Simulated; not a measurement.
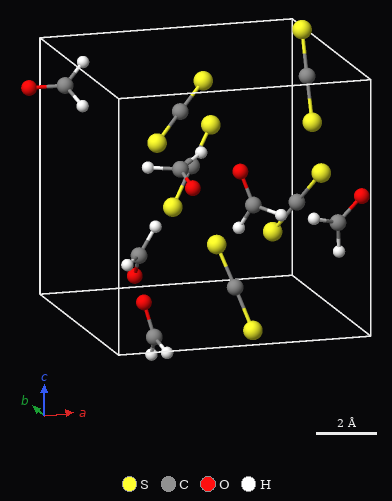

Starting frame of a dynamics run of a periodic cell with 5 CS2 + 6 H2CO at 1.344 g/cm³. The picture is a ball-and-stick view of the simulation cell, seen slightly off an axis.

All numbers below come from DFT PBE, scalar-relativistic, plane waves, PAW.

Input
```yaml
accuracy: low
crystal:
  lattice:
    - [8.848493, 0.0, 0.0]
    - [0.0, 8.848493, 0.0]
    - [0.0, 0.0, 8.848493]
  atoms:
    - { symbol: S, position: [0.8847637, 0.51342608, 1.07675386] }
    - { symbol: C, position: [0.8882135, 0.46134647, 0.90777929] }
    - { symbol: S, position: [0.89303198, 0.41069559, 0.73920479] }
    - { symbol: S, position: [0.54431345, 0.67843243, 0.86325584] }
    - { symbol: C, position: [0.42451335, 0.58687014, 0.77391759] }
    - { symbol: S, position: [0.30410645, 0.49432259, 0.68185481] }
    - { symbol: S, position: [0.48172511, 0.30637344, 0.31767948] }
    - { symbol: C, position: [0.53698115, 0.24897552, 0.16037044] }
    - { symbol: S, position: [0.58908981, 0.19003546, 0.00222381] }
    - { symbol: S, position: [0.03173542, 0.74126368, 0.45257144] }
    - { symbol: C, position: [-0.03481503, 0.83788255, 0.32110543] }
    - { symbol: S, position: [-0.1013504, 0.93309367, 0.18824282] }
    - { symbol: S, position: [0.67374118, -0.00233803, 0.60591326] }
    - { symbol: C, position: [0.58107617, -0.05623181, 0.46555439] }
    - { symbol: S, position: [0.48968857, -0.10900701, 0.32407117] }
    - { symbol: O, position: [0.27880819, 0.69791062, 0.1173303] }
    - { symbol: C, position: [0.26754187, 0.60687875, 0.21882898] }
    - { symbol: H, position: [0.3360449, 0.61679572, 0.32420863] }
    - { symbol: H, position: [0.19053032, 0.50796782, 0.21127853] }
    - { symbol: O, position: [-0.08814057, 0.86400601, 0.83796534] }
    - { symbol: C, position: [0.03845929, 0.81188793, 0.85062344] }
    - { symbol: H, position: [0.12625024, 0.86559704, 0.92293853] }
    - { symbol: H, position: [0.07459391, 0.70609287, 0.79270332] }
    - { symbol: O, position: [1.04219189, 0.25912669, 0.47622315] }
    - { symbol: C, position: [0.94111639, 0.23822408, 0.38525907] }
    - { symbol: H, position: [0.95498209, 0.26880454, 0.26433397] }
    - { symbol: H, position: [0.8306857, 0.18852741, 0.41990585] }
    - { symbol: O, position: [0.27151246, -0.06478088, 0.64112316] }
    - { symbol: C, position: [0.26298067, 0.0655158, 0.68472529] }
    - { symbol: H, position: [0.15407982, 0.12872275, 0.68397647] }
    - { symbol: H, position: [0.36463584, 0.12805179, 0.72724543] }
    - { symbol: O, position: [0.17239084, 0.2394717, 0.13064115] }
    - { symbol: C, position: [0.2029302, 0.20574307, 0.00124532] }
    - { symbol: H, position: [0.21879789, 0.29222514, -0.08890642] }
    - { symbol: H, position: [0.21601017, 0.08484534, -0.03267441] }
    - { symbol: O, position: [0.66390247, 0.58984297, 0.52136512] }
    - { symbol: C, position: [0.70570728, 0.5580465, 0.39538431] }
    - { symbol: H, position: [0.66827348, 0.62283998, 0.29361263] }
    - { symbol: H, position: [0.78598434, 0.46295118, 0.37271511] }
basis:
  ecutwfc: 420.0
kpoints:
  mp_grid: { grid: [1, 1, 1] }
hamiltonian:
  xc: pbe
scf:
  occupations: { method: fermi_dirac, width: 0.02 }
  lower_state_search: "off"
md:
  timestep: 0.75
  n_steps: 300
  ensemble: nvt_langevin
  temperature: 300.0
  initial_velocities: maxwell_boltzmann
  seed: 249207
  friction: 0.02
```

Launched with:
```bash
dft run input.yaml --threads 1 --pin off --max-ram 3072MiB --backend cpu --events-out ev --progress --plain --runs-dir out
```

What does the trajectory do?

The mean temperature in the second half is 275 K (standard deviation 21 K). The potential energy still changes at the end, so equilibrium isn't shown. The potential energy in the second half lies on average 30.5 meV per atom above the first frame. In the second half of the run the atoms are, in the root-mean-square, this far from where they began (common drift taken out): H 0.94 Å, O 0.52 Å, C 0.37 Å, S 0.33 Å. The heavy atoms stay within a fraction of a molecule's size of their starting places, while the hydrogen atoms travel further, as molecules turn; so short a run doesn't tell a liquid from a solid.

Along the run (each row but the first and the last is the mean over the interval that it begins):

```csv
time (fs),potential energy (meV/atom),T (K)
0.0,0.0,292
22.5,18.2,264
45.0,23.7,284
67.5,26.3,285
90.0,27.5,268
112.5,27.8,279
135.0,27.4,294
157.5,30.2,263
180.0,33.1,273
202.5,33.9,265
225.0,33.6,279
```

The paths of the atoms:

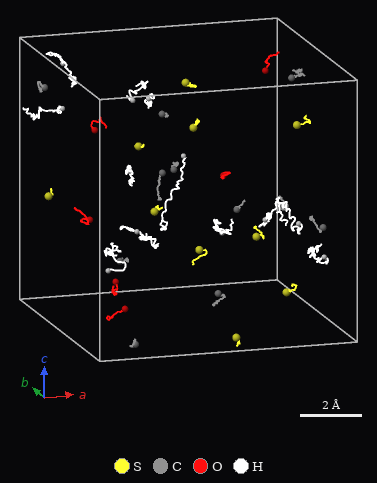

Limits of the set-up: the program's low-accuracy preset was used.

Timing: the PBE dynamics run behind this (39 atoms in its input) took 9.1 min (wall time) on one thread of AMD EPYC 9R45 (Zen 5), with a peak memory of 0.67 GiB. The host was shared with other jobs. The program was a development build.
